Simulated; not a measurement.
# NaHgH3: geometry relaxation (part 1 of 3)

- system: NaHgH3 (R-3, 10 atoms in the cell)
- method: DFT, r2SCAN+rVV10, plane waves, PAW, no spin polarisation

The structure was built on a prototype by a generator; it need not be a known phase. The geometry comes from this level: PBEsol.

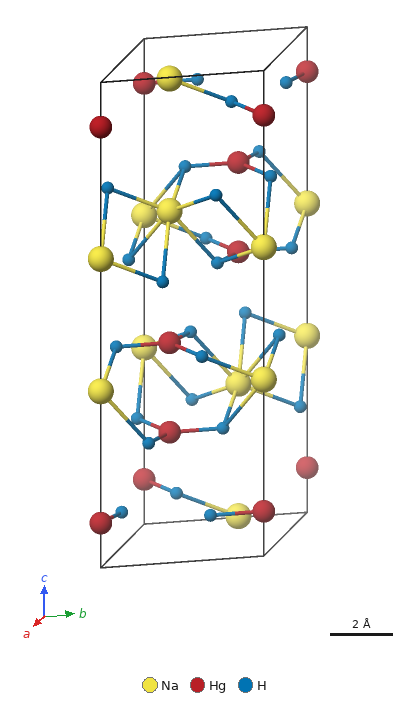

*The input geometry (ball-and-stick view of the cell 3 times as large as that of the calculation, set on its symmetry axes, seen slightly off an axis). An atom can appear more than once, as a periodic image.*

Near neighbours in the periodic cell (some may lie outside the picture): Na has 6 H at 2.31 to 2.57 Å; Hg has 3 H at 1.76 Å; H has 1 Hg at 1.76 Å and 2 Na at 2.31 to 2.57 Å.

**Results in brief**

```tsv
quantity	value
outcome	converged
space group (tolerance 0.01 Å)	R-3 (148)
electrons treated	64
free energy	−30719.9534 eV
Fermi energy	4.817 eV
gap on the k-point mesh	2.02 eV
pressure	0.00 GPa
final volume	144.30 Å³
largest force (length of the vector) at the end	0.001 eV/Å
final cell	a = 6.335 Å, b = 6.335 Å, c = 6.335 Å, α = 51.62°, β = 51.62°, γ = 51.62°
hardware	4 threads of Arm Neoverse V1, 24 GiB of memory available, shared host
wall time	1.9 min (CPU time 7.4 min)
peak memory	1.3 GiB
```

**Remarks**

Spin–orbit coupling is left out, which matters for Hg.

**Input**
```yaml
crystal:
  lattice:
    - [2.7609700464, 1.5940467995, 5.4926384029]
    - [-2.7609700464, 1.5940467995, 5.4926384029]
    - [0.0, -3.188093599, 5.4926384029]
  atoms:
    - { symbol: Na, position: [0.6363502377, 0.6363502377, 0.6363502377] }
    - { symbol: Na, position: [0.3636497623, 0.3636497623, 0.3636497623] }
    - { symbol: Hg, position: [0.9078844046, 0.9078844046, 0.9078844046] }
    - { symbol: Hg, position: [0.0921155954, 0.0921155954, 0.0921155954] }
    - { symbol: H, position: [0.0356983832, 0.7982641447, 0.4282838258] }
    - { symbol: H, position: [0.7982641447, 0.4282838258, 0.0356983832] }
    - { symbol: H, position: [0.4282838258, 0.0356983832, 0.7982641447] }
    - { symbol: H, position: [0.9643016168, 0.2017358553, 0.5717161742] }
    - { symbol: H, position: [0.2017358553, 0.5717161742, 0.9643016168] }
    - { symbol: H, position: [0.5717161742, 0.9643016168, 0.2017358553] }
kpoints:
  mp_grid: { grid: [6, 6, 6] }
hamiltonian:
  xc: r2scan
  dispersion: rvv10
scf:
  occupations: { method: fermi_dirac, width: 0.03 }
relax:
  f_tol: 0.01
  cell: {}
  max_steps: 120
output:
  write_density: true
  write_potential: true
  elf: true
  volumetric_format: npy
```

Launched with:
```bash
dft run input.yaml --threads 4 --pin off --max-ram 4608MiB --backend cpu --events-out ev --progress --plain --runs-dir out
```

**Log**
```
Engine: dft, aarch64-unknown-linux-gnu
Pseudopotentials: kind: paw
Pseudopotential: Na, paw, valence charge 9, recommended cutoff 500 eV (meta_gga), Na.paw
Pseudopotential: Hg, paw, valence charge 20, recommended cutoff 500 eV (meta_gga), Hg.paw
Pseudopotential: H, paw, valence charge 1, recommended cutoff 500 eV (meta_gga), H.paw
Functional definition: r2SCAN+rVV10
  parameter k0 = 0.174
  parameter k1 = 0.065
  parameter a1 = 4.9479
  exchange = r2scan_x(k0 = k0, k1 = k1, a1 = a1)
  correlation = r2scan_c + rvv10(11.95, 0.0093)
Crystal: 10 atoms, lattice volume = 145.042 Å³
Basis set: ecut = 500 eV, 3699 PW (Γ), exchange–correlation on 216×216×216 points (64 copies of the dense FFT grid, shifted against one another)
Bands: 42, of which v1, the nominal top of the filled ones, is band 32 counted from 1 (31 counted from 0)
Symmetry: 6 space group operations
Space group: R-3 (ITA 148), of the structure as read, at distance tolerance 5.3e-5 Å
k-points: 40 of 216
Non-local potential: Na, projectors of the file, l = 0: 3, l = 1: 2, l = 2: 1
Non-local potential: Hg, projectors of the file, l = 0: 3, l = 1: 2, l = 2: 2, l = 3: 1
Non-local potential: H, projectors of the file, l = 0: 2, l = 1: 1
PAW form: soft (Blöchl's): semilocal exchange-correlation on the pseudo side does not see the compensation charge
rVV10 density: all electrons in the spheres
PAW frozen core: Na, regenerated for the run's functional (the file was generated under x = pbe(κ = 0.804, μ = 0.2195149727645171), c = pbe(β = 0.06672455060314922))
PAW frozen core: Hg, regenerated for the run's functional (the file was generated under x = pbe(κ = 0.804, μ = 0.2195149727645171), c = pbe(β = 0.06672455060314922))
PAW one-centre angular grid: Na, 302 points (default); XC on 339 of its mesh's 2595 points in the sphere
PAW one-centre angular grid: Hg, 590 points (default); XC on 160 Gauss nodes
PAW one-centre angular grid: H, 302 points (default); XC on 160 Gauss nodes
Initial density: superposition of atomic densities (neutral atoms: chi_scale 0, normalization atom), corrected by the library's trained network
Initial wavefunctions: pseudopotential atomic-orbital guess
Functional: x = r2scan, c = r2scan + rvv10(b = 11.95, C = 0.0093); τ floored in thin density (d = 2e-4 eV/Å³)
SCF iter   1: F=—  HF=-30719.958925 eV  |F-HF|=—  |Δ(HF+E_count)|=         —  Δρ=6.59e-3  dr2=4.08e-2  dr2_τ=5.60e-2  ethr=1.77e-3  ⟨swp⟩=6.9  Hψ=6783  notcnv=0  defer=24
preconditioner: auto → Resta (q_TF=auto, 2.381 Å⁻¹)  ε∞=3.2  [insulator: Δε(μ)=1.870 eV  Ē_g=11.756 eV  σ=0.030 eV  W_gap=1.00  n_scr=34 (ndim 8)  ℏωp=17.4 eV  f_vac=0.071  D(μ)=0.00/eV (n_scr^D=0)  ε∞_Penn≈3.2]
SCF iter   2: F=—  HF=-30719.941543 eV  |F-HF|=—  |Δ(HF+E_count)|=   1.74e-2  Δρ=2.68e-3  dr2=5.89e-3  dr2_τ=1.56e-3  ethr=6.37e-5  ⟨swp⟩=2.0  Hψ=3198  notcnv=0  defer=163
SCF iter   3: F=—  HF=-30719.944157 eV  |F-HF|=—  |Δ(HF+E_count)|=   2.61e-3  Δρ=8.72e-4  dr2=7.51e-4  dr2_τ=6.37e-5  ethr=9.21e-6  ⟨swp⟩=2.0  Hψ=2634  notcnv=0  defer=163
SCF iter   4: F=—  HF=-30719.944719 eV  |F-HF|=—  |Δ(HF+E_count)|=   5.62e-4  Δρ=1.15e-4  dr2=3.22e-5  dr2_τ=1.86e-6  ethr=1.17e-6  ⟨swp⟩=2.2  Hψ=2250  notcnv=0  defer=163
SCF iter   5: F=—  HF=-30719.944774 eV  |F-HF|=—  |Δ(HF+E_count)|=   5.48e-5  Δρ=3.14e-5  dr2=1.65e-6  dr2_τ=1.83e-7  ethr=5.03e-8  ⟨swp⟩=2.0  Hψ=2221  notcnv=0  defer=163
SCF iter   6: F=—  HF=-30719.944774 eV  |F-HF|=—  |Δ(HF+E_count)|=   9.75e-8  Δρ=9.91e-6  dr2=1.43e-7  dr2_τ=2.18e-8  ethr=2.57e-9  ⟨swp⟩=2.0  Hψ=2157  notcnv=0  defer=163
SCF iter   7: F=-30719.944774 eV  HF=-30719.944774 eV  |F-HF|=8.89e-9  |Δ(HF+E_count)|=   2.21e-8  Δρ=3.72e-6  dr2=2.47e-8  dr2_τ=2.46e-9  ethr=1.56e-10  ⟨swp⟩=7.6  Hψ=8842  notcnv=0
SCF 1 converged in 7 iterations: F = -30719.944774 eV  dr2 = 2.47e-8
  greatest PAW one-centre occupation: 1.001 electrons in one spin orbital (limit 2), on the Hg atom at site 3 (counted from 0), in its partial waves of l = 0
relax step   1: F+E_penalty+E_count = -30719.94477413 eV  Δ(F+E_penalty+E_count) = +0.000e0 eV  max|allowed force component| = 4.849e-2 eV/Å  Δτ_max = 0.0000 Å  P = -0.118 GPa  Ω = 145.042 Å³  (7 SCF iters, dr2 threshold 1.00e-7 eV, accepted)
Crystal: 10 atoms, lattice volume = 146.009 Å³
Basis set: ecut = 500 eV, 3735 PW (Γ), exchange–correlation on 216×216×216 points (64 copies of the dense FFT grid, shifted against one another)
rVV10 density: all electrons in the spheres
Initial density: handed on by an earlier stage of this run
Initial wavefunctions: those handed on with the density
iter 1 solved again at ethr=3.52e-5 eV; its pass at ethr=3.10e-3 eV (dr2=2.25e-2 eV) is discarded
SCF iter   1: F=—  HF=-30719.777025 eV  |F-HF|=—  |Δ(HF+E_count)|=         —  Δρ=4.50e-3  dr2=2.24e-2  dr2_τ=2.22e-1  ethr=3.52e-5  ⟨swp⟩=2.4  Hψ=7813  notcnv=0
preconditioner: auto → Resta (q_TF=auto, 2.378 Å⁻¹)  ε∞=3.2  [insulator: Δε(μ)=2.028 eV  Ē_g=11.685 eV  σ=0.030 eV  W_gap=1.00  n_scr=34 (ndim 8)  ℏωp=17.4 eV  f_vac=0.073  D(μ)=0.00/eV (n_scr^D=0)  ε∞_Penn≈3.2]
SCF iter   2: F=—  HF=-30719.944530 eV  |F-HF|=—  |Δ(HF+E_count)|=   1.68e-1  Δρ=2.59e-3  dr2=6.94e-3  dr2_τ=4.05e-4  ethr=3.49e-5  ⟨swp⟩=3.1  Hψ=3445  notcnv=0
SCF iter   3: F=—  HF=-30719.943660 eV  |F-HF|=—  |Δ(HF+E_count)|=   8.70e-4  Δρ=6.63e-4  dr2=7.40e-4  dr2_τ=1.28e-4  ethr=1.08e-5  ⟨swp⟩=2.4  Hψ=2582  notcnv=0
SCF iter   4: F=—  HF=-30719.943646 eV  |F-HF|=—  |Δ(HF+E_count)|=   1.35e-5  Δρ=1.90e-4  dr2=5.05e-5  dr2_τ=6.78e-6  ethr=1.16e-6  ⟨swp⟩=3.0  Hψ=2562  notcnv=0
SCF iter   5: F=—  HF=-30719.943686 eV  |F-HF|=—  |Δ(HF+E_count)|=   3.95e-5  Δρ=6.59e-5  dr2=5.26e-6  dr2_τ=6.86e-7  ethr=7.89e-8  ⟨swp⟩=2.2  Hψ=2399  notcnv=0
SCF iter   6: F=—  HF=-30719.943687 eV  |F-HF|=—  |Δ(HF+E_count)|=   9.75e-7  Δρ=1.30e-5  dr2=2.81e-7  dr2_τ=5.26e-8  ethr=8.23e-9  ⟨swp⟩=2.4  Hψ=2517  notcnv=0
SCF iter   7: F=-30719.943687 eV  HF=-30719.943687 eV  |F-HF|=4.70e-9  |Δ(HF+E_count)|=   3.43e-8  Δρ=2.54e-6  dr2=1.07e-8  dr2_τ=6.12e-10  ethr=2.30e-10  ⟨swp⟩=7.9  Hψ=8913  notcnv=0
SCF 2 converged in 7 iterations: F = -30719.943687 eV  dr2 = 1.07e-8
relax step   2: F+E_penalty+E_count = -30719.94368686 eV  Δ(F+E_penalty+E_count) = +1.087e-3 eV  max|allowed force component| = 5.796e-2 eV/Å  Δτ_max = 0.0573 Å  P = +0.096 GPa  Ω = 146.009 Å³  energy of the carried Pulay correction = -2.698e-4 eV  (7 SCF iters, dr2 threshold 1.47e-7 eV, rejected (line search))
Crystal: 10 atoms, lattice volume = 145.050 Å³
rVV10 density: all electrons in the spheres
iter 1 solved again at ethr=1.34e-5 eV; its pass at ethr=3.10e-3 eV (dr2=8.56e-3 eV) is discarded
SCF iter   1: F=—  HF=-30719.828715 eV  |F-HF|=—  |Δ(HF+E_count)|=         —  Δρ=2.99e-3  dr2=8.96e-3  dr2_τ=1.82e-1  ethr=1.34e-5  ⟨swp⟩=2.4  Hψ=7560  notcnv=0
preconditioner: auto → Resta (q_TF=auto, 2.381 Å⁻¹)  ε∞=3.2  [insulator: Δε(μ)=1.950 eV  Ē_g=11.697 eV  σ=0.030 eV  W_gap=1.00  n_scr=34 (ndim 8)  ℏωp=17.4 eV  f_vac=0.067  D(μ)=0.00/eV (n_scr^D=0)  ε∞_Penn≈3.2]
SCF iter   2: F=—  HF=-30719.949627 eV  |F-HF|=—  |Δ(HF+E_count)|=   1.21e-1  Δρ=1.72e-3  dr2=3.10e-3  dr2_τ=1.46e-4  ethr=1.34e-5  ⟨swp⟩=3.0  Hψ=3685  notcnv=0
SCF iter   3: F=—  HF=-30719.949518 eV  |F-HF|=—  |Δ(HF+E_count)|=   1.09e-4  Δρ=5.82e-4  dr2=4.04e-4  dr2_τ=4.71e-5  ethr=4.85e-6  ⟨swp⟩=2.0  Hψ=2042  notcnv=0
SCF iter   4: F=—  HF=-30719.949568 eV  |F-HF|=—  |Δ(HF+E_count)|=   4.96e-5  Δρ=1.01e-4  dr2=1.43e-5  dr2_τ=2.95e-6  ethr=6.31e-7  ⟨swp⟩=2.7  Hψ=2412  notcnv=0
SCF iter   5: F=—  HF=-30719.949554 eV  |F-HF|=—  |Δ(HF+E_count)|=   1.35e-5  Δρ=3.59e-5  dr2=2.25e-6  dr2_τ=1.43e-7  ethr=2.23e-8  ⟨swp⟩=2.5  Hψ=2453  notcnv=0
SCF iter   6: F=—  HF=-30719.949600 eV  |F-HF|=—  |Δ(HF+E_count)|=   4.58e-5  Δρ=1.12e-5  dr2=2.25e-7  dr2_τ=2.26e-8  ethr=3.51e-9  ⟨swp⟩=2.0  Hψ=2289  notcnv=0
SCF iter   7: F=—  HF=-30719.949600 eV  |F-HF|=—  |Δ(HF+E_count)|=   3.04e-8  Δρ=3.09e-6  dr2=2.08e-8  dr2_τ=1.05e-9  ethr=3.51e-10  ⟨swp⟩=2.0  Hψ=2763  notcnv=0
SCF iter   8: F=—  HF=-30719.949600 eV  |F-HF|=—  |Δ(HF+E_count)|=   3.01e-9  Δρ=4.72e-7  dr2=7.08e-10  dr2_τ=3.37e-11  ethr=3.25e-11  ⟨swp⟩=2.0  Hψ=2320  notcnv=0
SCF iter   9: F=-30719.949600 eV  HF=-30719.949600 eV  |F-HF|=1.82e-11  |Δ(HF+E_count)|=    0.00e0  Δρ=1.15e-7  dr2=1.60e-11  dr2_τ=1.34e-12  ethr=1.00e-12  ⟨swp⟩=6.0  Hψ=7458  notcnv=0
SCF 3 converged in 9 iterations: F = -30719.949600 eV  dr2 = 1.60e-11
relax step   3: F+E_penalty+E_count = -30719.94960000 eV  Δ(F+E_penalty+E_count) = -4.826e-3 eV  max|allowed force component| = 2.106e-2 eV/Å  Δτ_max = 0.0280 Å  P = -0.046 GPa  Ω = 145.050 Å³  energy of the carried Pulay correction = -2.113e-6 eV  (9 SCF iters, accepted)
Crystal: 10 atoms, lattice volume = 144.827 Å³
Basis set: ecut = 500 eV, 3663 PW (Γ), exchange–correlation on 216×216×216 points (64 copies of the dense FFT grid, shifted against one another)
rVV10 density: all electrons in the spheres
iter 1 solved again at ethr=5.39e-6 eV; its pass at ethr=3.10e-3 eV (dr2=3.45e-3 eV) is discarded
SCF iter   1: F=—  HF=-30719.885404 eV  |F-HF|=—  |Δ(HF+E_count)|=         —  Δρ=2.12e-3  dr2=3.50e-3  dr2_τ=4.38e-2  ethr=5.39e-6  ⟨swp⟩=2.1  Hψ=6856  notcnv=0
preconditioner: auto → Resta (q_TF=auto, 2.381 Å⁻¹)  ε∞=3.2  [insulator: Δε(μ)=1.986 eV  Ē_g=11.698 eV  σ=0.030 eV  W_gap=1.00  n_scr=34 (ndim 8)  ℏωp=17.5 eV  f_vac=0.067  D(μ)=0.00/eV (n_scr^D=0)  ε∞_Penn≈3.2]
SCF iter   2: F=—  HF=-30719.952023 eV  |F-HF|=—  |Δ(HF+E_count)|=   6.66e-2  Δρ=1.26e-3  dr2=1.53e-3  dr2_τ=1.49e-4  ethr=5.39e-6  ⟨swp⟩=3.0  Hψ=3371  notcnv=0
SCF iter   3: F=—  HF=-30719.951554 eV  |F-HF|=—  |Δ(HF+E_count)|=   4.69e-4  Δρ=2.53e-4  dr2=5.29e-5  dr2_τ=2.38e-5  ethr=2.39e-6  ⟨swp⟩=2.0  Hψ=2919  notcnv=0
SCF iter   4: F=—  HF=-30719.951691 eV  |F-HF|=—  |Δ(HF+E_count)|=   1.37e-4  Δρ=1.09e-4  dr2=8.77e-6  dr2_τ=2.23e-6  ethr=8.27e-8  ⟨swp⟩=2.0  Hψ=2640  notcnv=0
SCF iter   5: F=—  HF=-30719.951746 eV  |F-HF|=—  |Δ(HF+E_count)|=   5.58e-5  Δρ=2.89e-5  dr2=9.66e-7  dr2_τ=1.35e-7  ethr=1.37e-8  ⟨swp⟩=2.0  Hψ=2640  notcnv=0
SCF iter   6: F=—  HF=-30719.951747 eV  |F-HF|=—  |Δ(HF+E_count)|=   4.41e-7  Δρ=6.43e-6  dr2=1.02e-7  dr2_τ=6.21e-9  ethr=1.51e-9  ⟨swp⟩=2.0  Hψ=2640  notcnv=0
SCF iter   7: F=-30719.951747 eV  HF=-30719.951747 eV  |F-HF|=4.69e-10  |Δ(HF+E_count)|=   3.64e-8  Δρ=1.35e-6  dr2=5.29e-9  dr2_τ=4.07e-10  ethr=4.33e-11  ⟨swp⟩=7.3  Hψ=8559  notcnv=0
SCF 4 converged in 7 iterations: F = -30719.951747 eV  dr2 = 5.29e-9
relax step   4: F+E_penalty+E_count = -30719.95174696 eV  Δ(F+E_penalty+E_count) = -2.147e-3 eV  max|allowed force component| = 1.911e-2 eV/Å  Δτ_max = 0.0358 Å  P = +0.008 GPa  Ω = 144.827 Å³  energy of the carried Pulay correction = +6.025e-5 eV  (7 SCF iters, dr2 threshold 2.77e-8 eV, accepted)
Crystal: 10 atoms, lattice volume = 145.640 Å³
Basis set: ecut = 500 eV, 3747 PW (Γ), exchange–correlation on 216×216×216 points (64 copies of the dense FFT grid, shifted against one another)
rVV10 density: all electrons in the spheres
iter 1 solved again at ethr=7.15e-6 eV; its pass at ethr=3.10e-3 eV (dr2=4.58e-3 eV) is discarded
SCF iter   1: F=—  HF=-30719.872532 eV  |F-HF|=—  |Δ(HF+E_count)|=         —  Δρ=2.51e-3  dr2=4.60e-3  dr2_τ=6.55e-2  ethr=7.15e-6  ⟨swp⟩=1.6  Hψ=7838  notcnv=0
preconditioner: auto → Resta (q_TF=auto, 2.379 Å⁻¹)  ε∞=3.2  [insulator: Δε(μ)=2.030 eV  Ē_g=11.662 eV  σ=0.030 eV  W_gap=1.00  n_scr=34 (ndim 8)  ℏωp=17.4 eV  f_vac=0.068  D(μ)=0.00/eV (n_scr^D=0)  ε∞_Penn≈3.2]
SCF iter   2: F=—  HF=-30719.950668 eV  |F-HF|=—  |Δ(HF+E_count)|=   7.81e-2  Δρ=1.46e-3  dr2=1.65e-3  dr2_τ=2.13e-4  ethr=7.15e-6  ⟨swp⟩=3.0  Hψ=3387  notcnv=0
SCF iter   3: F=—  HF=-30719.950285 eV  |F-HF|=—  |Δ(HF+E_count)|=   3.83e-4  Δρ=3.17e-4  dr2=9.89e-5  dr2_τ=2.66e-5  ethr=2.58e-6  ⟨swp⟩=2.0  Hψ=2877  notcnv=0
SCF iter   4: F=—  HF=-30719.950352 eV  |F-HF|=—  |Δ(HF+E_count)|=   6.73e-5  Δρ=1.41e-4  dr2=1.32e-5  dr2_τ=3.73e-6  ethr=1.55e-7  ⟨swp⟩=2.0  Hψ=2634  notcnv=0
SCF iter   5: F=—  HF=-30719.950408 eV  |F-HF|=—  |Δ(HF+E_count)|=   5.63e-5  Δρ=4.27e-5  dr2=2.03e-6  dr2_τ=3.37e-7  ethr=2.07e-8  ⟨swp⟩=2.0  Hψ=2640  notcnv=0
SCF iter   6: F=—  HF=-30719.950409 eV  |F-HF|=—  |Δ(HF+E_count)|=   9.79e-7  Δρ=1.01e-5  dr2=1.62e-7  dr2_τ=1.65e-8  ethr=3.17e-9  ⟨swp⟩=2.0  Hψ=2400  notcnv=0
SCF iter   7: F=-30719.950409 eV  HF=-30719.950409 eV  |F-HF|=2.13e-9  |Δ(HF+E_count)|=   6.47e-8  Δρ=2.83e-6  dr2=1.66e-8  dr2_τ=7.55e-10  ethr=4.71e-11  ⟨swp⟩=7.5  Hψ=8629  notcnv=0
SCF 5 converged in 7 iterations: F = -30719.950409 eV  dr2 = 1.66e-8
relax step   5: F+E_penalty+E_count = -30719.95040921 eV  Δ(F+E_penalty+E_count) = +1.338e-3 eV  max|allowed force component| = 7.848e-2 eV/Å  Δτ_max = 0.0425 Å  P = -0.438 GPa  Ω = 145.640 Å³  energy of the carried Pulay correction = -1.668e-4 eV  (7 SCF iters, dr2 threshold 3.02e-8 eV, rejected (line search))
Crystal: 10 atoms, lattice volume = 144.484 Å³
rVV10 density: all electrons in the spheres
iter 1 solved again at ethr=2.32e-6 eV; its pass at ethr=3.10e-3 eV (dr2=1.48e-3 eV) is discarded
```
